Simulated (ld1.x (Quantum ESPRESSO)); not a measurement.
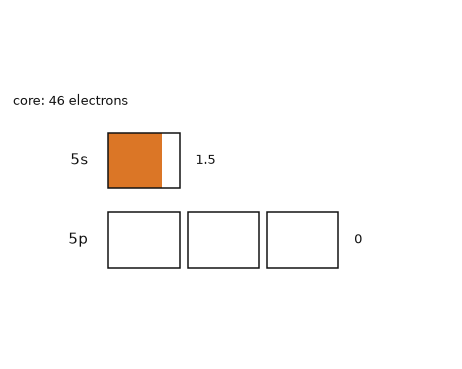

The valence shells of the reference configuration: a box for each of the 2l + 1 orbitals, shaded by the share of the shell that is filled, with the electron count at the right.

# In: pseudopotential generation (part 1 of 2)

System: indium (In, Z = 49), core [Kr] 4d10, reference valence 5s1.5 5p0 (an ion of charge +1.5), valence charge 3.
Method: TM semilocal potential, LDA (PZ), scalar-relativistic, made with ld1.x (Quantum ESPRESSO) 7.5.

**The input**
```
 &input
   title='In', zed=49., rel=1, dft='PZ', iswitch=3,
   config='[Kr] 4d10 5s1.5 5p0 5d-2',
   nld=3, rlderiv=2.90, eminld=-3.0, emaxld=5.0, deld=0.02
 /
 &inputp
   pseudotype=1, tm=.true., lloc=2,
   nlcc=.true., new_core_ps=.true., rcore=1.55,
   file_pseudopw='In.pp', file_wfcaegen='ae.wfc', file_wfcncgen='nc.wfc'
 /
3
5S  1  0   1.50   0.00  1.95  1.95  0.0
5P  2  1   0.00   0.00  2.65  2.65  0.0
5D  3  2  -2.00  -0.15  1.78  1.78  0.0
 &test
   configts(1)='5s1.5 5p0'
 /
```

**Input of the test run**
```
 &input
   title='In', zed=49., rel=1, dft='PZ', iswitch=2,
   config='[Kr] 4d10 5s1.5 5p0 5d-2'
 /
 &test
   file_pseudo='In.pp', nconf=10,
   configts(1)='5s1.5 5p0',
   configts(2)='5s2 5p1',
   configts(3)='5s2 5p0',
   configts(4)='5s1 5p0',
   configts(5)='5s2 5p1.3',
   configts(6)='5s1 5p2',
   configts(7)='5s0 5p3',
   configts(8)='5s1 5p1',
   configts(9)='5s1.5 5p0', lsdts(9)=1,
   configts(10)='5s2 5p1', lsdts(10)=1
 /
```

Hardware: 1 CPU thread, shared host.

Launched with:
```bash
ld1.x < In.in > In.out
```

**Log**
```
     Program LD1 v.7.5
     --------------------------- All-electron run ----------------------------

     In
     scalar relativistic calculation

     atomic number is 49.00
     dft =PZ   lsd =0 sic =0 latt =0  beta=0.20 tr2=1.0E-14
     Exchange-correlation= PZ
                           (   1   1   0   0   0   0   0)
     mesh =1241 r(mesh) = 100.30140 a.u. xmin = -7.00 dx = 0.01250
     1 Ry =  13.60569312 eV, c = 137.03599908

     n l     nl                  e(Ry)          e(Ha)          e(eV)
     1 0     1S 1( 2.00)     -2038.4122     -1019.2061    -27734.0104
     2 0     2S 1( 2.00)      -306.0722      -153.0361     -4164.3244
     2 1     2P 1( 6.00)      -274.9843      -137.4922     -3741.3521
     3 0     3S 1( 2.00)       -58.8001       -29.4000      -800.0159
     3 1     3P 1( 6.00)       -48.6187       -24.3093      -661.4911
     4 0     4S 1( 2.00)        -9.7178        -4.8589      -132.2175
     4 1     4P 1( 6.00)        -6.6739        -3.3369       -90.8030
     3 2     3D 1(10.00)       -32.7626       -16.3813      -445.7581
     4 2     4D 1(10.00)        -2.3066        -1.1533       -31.3824
     5 0     5S 1( 1.50)        -1.4433        -0.7217       -19.6376
     5 1     5P 1( 0.00)        -0.9204        -0.4602       -12.5233

     final scf error:  4.4E-15 reached in  24 iterations

     Etot =  -11751.838571 Ry,   -5875.919285 Ha, -159891.909226 eV

     Ekin =   12246.009043 Ry,    6123.004521 Ha,  166615.441019 eV
     Encl =  -28381.707836 Ry,  -14190.853918 Ha, -386152.807124 eV
     Eh   =    4691.727094 Ry,    2345.863547 Ha,   63834.199059 eV
     Exc  =    -307.866872 Ry,    -153.933436 Ha,   -4188.742181 eV

     normalization and overlap integrals

     s(1S/1S) =  1.000000  <r> =   0.0297  <r2> =    0.0012  r(max) =   0.0192
     s(2S/2S) =  1.000000  <r> =   0.1286  <r2> =    0.0195  r(max) =   0.1090
     s(2P/2P) =  1.000000  <r> =   0.1122  <r2> =    0.0154  r(max) =   0.0870
     s(3S/3S) =  1.000000  <r> =   0.3492  <r2> =    0.1395  r(max) =   0.3153
     s(3P/3P) =  1.000000  <r> =   0.3476  <r2> =    0.1402  r(max) =   0.3075
     s(4S/4S) =  1.000000  <r> =   0.8476  <r2> =    0.8141  r(max) =   0.7658
     s(4P/4P) =  1.000000  <r> =   0.9214  <r2> =    0.9723  r(max) =   0.8152
     s(3D/3D) =  1.000000  <r> =   0.3246  <r2> =    0.1252  r(max) =   0.2581
     s(4D/4D) =  1.000000  <r> =   1.1742  <r2> =    1.6495  r(max) =   0.9354
     s(5S/5S) =  1.000000  <r> =   2.3890  <r2> =    6.4483  r(max) =   2.0817
     s(5P/5P) =  1.000000  <r> =   2.9441  <r2> =    9.8421  r(max) =   2.5110

     ------------------------ End of All-electron run ------------------------

     --------------------- Generating NC pseudopotential ---------------------

      Generating local pot.: lloc=2, matching radius rcloc =   1.7800

      Computing core charge for nlcc:

       r > 1.56 : true rho core
      Core charge pseudized with two Bessel functions
      Integrated core pseudo-charge :  18.23

      Wfc   5S  rcut= 1.931  Using Troullier-Martins method

      Wfc   5P  rcut= 2.673  Using Troullier-Martins method

     ------------------- End of pseudopotential generation -------------------

     --------------------------- All-electron run ----------------------------

     In
     scalar relativistic calculation

     atomic number is 49.00
     dft =PZ   lsd =0 sic =0 latt =0  beta=0.20 tr2=1.0E-14
     Exchange-correlation= PZ
                           (   1   1   0   0   0   0   0)
     mesh =1241 r(mesh) = 100.30140 a.u. xmin = -7.00 dx = 0.01250
     1 Ry =  13.60569312 eV, c = 137.03599908

     n l     nl                  e(Ry)          e(Ha)          e(eV)
     1 0     1S 1( 2.00)     -2038.4122     -1019.2061    -27734.0104
     2 0     2S 1( 2.00)      -306.0722      -153.0361     -4164.3244
     2 1     2P 1( 6.00)      -274.9843      -137.4922     -3741.3521
     3 0     3S 1( 2.00)       -58.8001       -29.4000      -800.0159
     3 1     3P 1( 6.00)       -48.6187       -24.3093      -661.4911
     4 0     4S 1( 2.00)        -9.7178        -4.8589      -132.2175
     4 1     4P 1( 6.00)        -6.6739        -3.3369       -90.8030
     3 2     3D 1(10.00)       -32.7626       -16.3813      -445.7581
     4 2     4D 1(10.00)        -2.3066        -1.1533       -31.3824
     5 0     5S 1( 1.50)        -1.4433        -0.7217       -19.6376
     5 1     5P 1( 0.00)        -0.9204        -0.4602       -12.5233

     final scf error:  4.4E-15 reached in  24 iterations

     Etot =  -11751.838571 Ry,   -5875.919285 Ha, -159891.909226 eV

     Ekin =   12246.009043 Ry,    6123.004521 Ha,  166615.441019 eV
     Encl =  -28381.707836 Ry,  -14190.853918 Ha, -386152.807124 eV
     Eh   =    4691.727094 Ry,    2345.863547 Ha,   63834.199059 eV
     Exc  =    -307.866872 Ry,    -153.933436 Ha,   -4188.742181 eV

     normalization and overlap integrals

     s(1S/1S) =  1.000000  <r> =   0.0297  <r2> =    0.0012  r(max) =   0.0192
     s(2S/2S) =  1.000000  <r> =   0.1286  <r2> =    0.0195  r(max) =   0.1090
     s(2P/2P) =  1.000000  <r> =   0.1122  <r2> =    0.0154  r(max) =   0.0870
     s(3S/3S) =  1.000000  <r> =   0.3492  <r2> =    0.1395  r(max) =   0.3153
     s(3P/3P) =  1.000000  <r> =   0.3476  <r2> =    0.1402  r(max) =   0.3075
     s(4S/4S) =  1.000000  <r> =   0.8476  <r2> =    0.8141  r(max) =   0.7658
     s(4P/4P) =  1.000000  <r> =   0.9214  <r2> =    0.9723  r(max) =   0.8152
     s(3D/3D) =  1.000000  <r> =   0.3246  <r2> =    0.1252  r(max) =   0.2581
     s(4D/4D) =  1.000000  <r> =   1.1742  <r2> =    1.6495  r(max) =   0.9354
     s(5S/5S) =  1.000000  <r> =   2.3890  <r2> =    6.4483  r(max) =   2.0817
     s(5P/5P) =  1.000000  <r> =   2.9441  <r2> =    9.8421  r(max) =   2.5110

     ------------------------ End of All-electron run ------------------------

     Computing logarithmic derivative in   2.89924
     Computing logarithmic derivative in   2.89924
     Computing the partial wave expansion
     R is outside the sphere for l=    0 j= 0.00
     R is outside the sphere for l=    1 j= 0.00
       no projector for channel:   2

     ---------------------- Testing the pseudopotential ----------------------

     In
     scalar relativistic calculation

     atomic number is 49.00   valence charge is  3.00
     dft =PZ   lsd =0 sic =0 latt =0  beta=0.20 tr2=1.0E-14
     mesh =1241 r(mesh) = 100.30140 xmin = -7.00 dx = 0.01250

     n l     nl             e AE (Ry)        e PS (Ry)    De AE-PS (Ry)
     1 0     5S   1( 1.50)       -1.44334       -1.44334        0.00000
     2 1     5P   1( 0.00)       -0.92044       -0.92044        0.00000

     eps = 4.1E-16  iter =  3

     Etot =  -11751.838571 Ry,   -5875.919285 Ha, -159891.909226 eV
     Etotps =   -34.614574 Ry,     -17.307287 Ha,    -470.955267 eV

     Ekin =       0.748017 Ry,       0.374009 Ha,      10.177293 eV
     Encl =       8.868082 Ry,       4.434041 Ha,     120.656405 eV
     Ehrt =       0.845261 Ry,       0.422630 Ha,      11.500362 eV
     Ecxc =     -32.781355 Ry,     -16.390677 Ha,    -446.013051 eV
     (Ecc =     -31.670095 Ry,     -15.835048 Ha,    -430.893595 eV)
     Epseu=     -12.294579 Ry,      -6.147290 Ha,    -167.276275 eV

     ---------------------- End of pseudopotential test ----------------------
```

**Output of the test run (extracts)**
```
     ---------------------- Testing the pseudopotential ----------------------

     In
     scalar relativistic calculation

     atomic number is 49.00   valence charge is  3.00
     dft =PZ   lsd =0 sic =0 latt =0  beta=0.20 tr2=1.0E-14
     mesh =1241 r(mesh) = 100.30140 xmin = -7.00 dx = 0.01250

     n l     nl             e AE (Ry)        e PS (Ry)    De AE-PS (Ry)
     1 0     5S   1( 1.50)       -1.44334       -1.44334        0.00000
     2 1     5P   1( 0.00)       -0.92044       -0.92044        0.00000

     eps = 5.1E-18  iter =  7

     Etot =  -11751.838571 Ry,   -5875.919285 Ha, -159891.909226 eV
     Etotps =   -34.614574 Ry,     -17.307287 Ha,    -470.955268 eV

     Ekin =       0.748017 Ry,       0.374009 Ha,      10.177292 eV
     Encl =       8.868082 Ry,       4.434041 Ha,     120.656401 eV
     Ehrt =       0.845261 Ry,       0.422630 Ha,      11.500362 eV
     Ecxc =     -32.781355 Ry,     -16.390677 Ha,    -446.013051 eV
     (Ecc =     -31.670095 Ry,     -15.835048 Ha,    -430.893595 eV)
     Epseu=     -12.294579 Ry,      -6.147290 Ha,    -167.276272 eV

     ---------------------- End of pseudopotential test ----------------------

     ---------------------- Testing the pseudopotential ----------------------

     In
     scalar relativistic calculation

     atomic number is 49.00   valence charge is  3.00
     dft =PZ   lsd =0 sic =0 latt =0  beta=0.20 tr2=1.0E-14
     mesh =1241 r(mesh) = 100.30140 xmin = -7.00 dx = 0.01250

     n l     nl             e AE (Ry)        e PS (Ry)    De AE-PS (Ry)
     1 0     5S   1( 2.00)       -0.62375       -0.61693       -0.00682  !
     2 1     5P   1( 1.00)       -0.19867       -0.19667       -0.00200

     eps = 2.8E-15  iter =  9

     Etot =  -11752.891211 Ry,   -5876.445605 Ha, -159906.231119 eV
     Etotps =   -35.662668 Ry,     -17.831334 Ha,    -485.215322 eV
     dEtot_ae =      -1.052640 Ry
     dEtot_ps =      -1.048095 Ry,   Delta E=      -0.004545 Ry

     Ekin =       1.249470 Ry,       0.624735 Ha,      16.999904 eV
     Encl =       8.917133 Ry,       4.458567 Ha,     121.323777 eV
     Ehrt =       2.756860 Ry,       1.378430 Ha,      37.508985 eV
     Ecxc =     -33.487199 Ry,     -16.743599 Ha,    -455.616552 eV
     (Ecc =     -31.670095 Ry,     -15.835048 Ha,    -430.893595 eV)
     Epseu=     -15.098932 Ry,      -7.549466 Ha,    -205.431437 eV

     ---------------------- End of pseudopotential test ----------------------

     ---------------------- Testing the pseudopotential ----------------------

     In
     scalar relativistic calculation

     atomic number is 49.00   valence charge is  3.00
     dft =PZ   lsd =0 sic =0 latt =0  beta=0.20 tr2=1.0E-14
     mesh =1241 r(mesh) = 100.30140 xmin = -7.00 dx = 0.01250

     n l     nl             e AE (Ry)        e PS (Ry)    De AE-PS (Ry)
     1 0     5S   1( 2.00)       -1.12511       -1.11872       -0.00640  !
     2 1     5P   1( 0.00)       -0.63929       -0.63591       -0.00338

     eps = 9.4E-15  iter =  9

     Etot =  -11752.480021 Ry,   -5876.240011 Ha, -159900.636601 eV
     Etotps =   -35.254410 Ry,     -17.627205 Ha,    -479.660678 eV
     dEtot_ae =      -0.641450 Ry
     dEtot_ps =      -0.639836 Ry,   Delta E=      -0.001614 Ry

     Ekin =       0.921659 Ry,       0.460830 Ha,      12.539816 eV
     Encl =      10.377770 Ry,       5.188885 Ha,     141.196753 eV
     Ehrt =       1.454075 Ry,       0.727038 Ha,      19.783700 eV
     Ecxc =     -33.111236 Ry,     -16.555618 Ha,    -450.501321 eV
     (Ecc =     -31.670095 Ry,     -15.835048 Ha,    -430.893595 eV)
     Epseu=     -14.896678 Ry,      -7.448339 Ha,    -202.679626 eV

     ---------------------- End of pseudopotential test ----------------------

     ---------------------- Testing the pseudopotential ----------------------

     In
     scalar relativistic calculation

     atomic number is 49.00   valence charge is  3.00
     dft =PZ   lsd =0 sic =0 latt =0  beta=0.20 tr2=1.0E-14
     mesh =1241 r(mesh) = 100.30140 xmin = -7.00 dx = 0.01250

     n l     nl             e AE (Ry)        e PS (Ry)    De AE-PS (Ry)
     1 0     5S   1( 1.00)       -1.77333       -1.78327        0.00994  !
     2 1     5P   1( 0.00)       -1.21476       -1.22152        0.00676  !

     eps = 7.1E-15  iter =  5

     Etot =  -11751.034986 Ry,   -5875.517493 Ha, -159880.975900 eV
     Etotps =   -33.808523 Ry,     -16.904262 Ha,    -459.988392 eV
     dEtot_ae =       0.803585 Ry
     dEtot_ps =       0.806051 Ry,   Delta E=      -0.002466 Ry

     Ekin =       0.536036 Ry,       0.268018 Ha,       7.293136 eV
     Encl =       6.691998 Ry,       3.345999 Ha,      91.049265 eV
     Ehrt =       0.387293 Ry,       0.193647 Ha,       5.269393 eV
     Ecxc =     -32.429921 Ry,     -16.214960 Ha,    -441.231550 eV
     (Ecc =     -31.670095 Ry,     -15.835048 Ha,    -430.893595 eV)
     Epseu=      -8.993929 Ry,      -4.496964 Ha,    -122.368636 eV

     ---------------------- End of pseudopotential test ----------------------

     ---------------------- Testing the pseudopotential ----------------------

     In
     scalar relativistic calculation

     atomic number is 49.00   valence charge is  3.00
     dft =PZ   lsd =0 sic =0 latt =0  beta=0.20 tr2=1.0E-14
     mesh =1241 r(mesh) = 100.30140 xmin = -7.00 dx = 0.01250

     n l     nl             e AE (Ry)        e PS (Ry)    De AE-PS (Ry)
     1 0     5S   1( 2.00)       -0.49813       -0.49211       -0.00602  !
     2 1     5P   1( 1.30)       -0.08909       -0.08802       -0.00106

     eps = 8.2E-15  iter = 10

     Etot =  -11752.934003 Ry,   -5876.467002 Ha, -159906.813344 eV
     Etotps =   -35.705012 Ry,     -17.852506 Ha,    -485.791432 eV
     dEtot_ae =      -1.095432 Ry
     dEtot_ps =      -1.090438 Ry,   Delta E=      -0.004995 Ry

     Ekin =       1.297527 Ry,       0.648763 Ha,      17.653752 eV
     Encl =       8.439681 Ry,       4.219841 Ha,     114.827713 eV
     Ehrt =       3.154582 Ry,       1.577291 Ha,      42.920268 eV
     Ecxc =     -33.572131 Ry,     -16.786066 Ha,    -456.772118 eV
     (Ecc =     -31.670095 Ry,     -15.835048 Ha,    -430.893595 eV)
     Epseu=     -15.024670 Ry,      -7.512335 Ha,    -204.421047 eV

     ---------------------- End of pseudopotential test ----------------------
```

(Continued in part 2.) Outcome of the run: generated.

The calculation behind this took 1.6 s on one thread (processor not recorded).
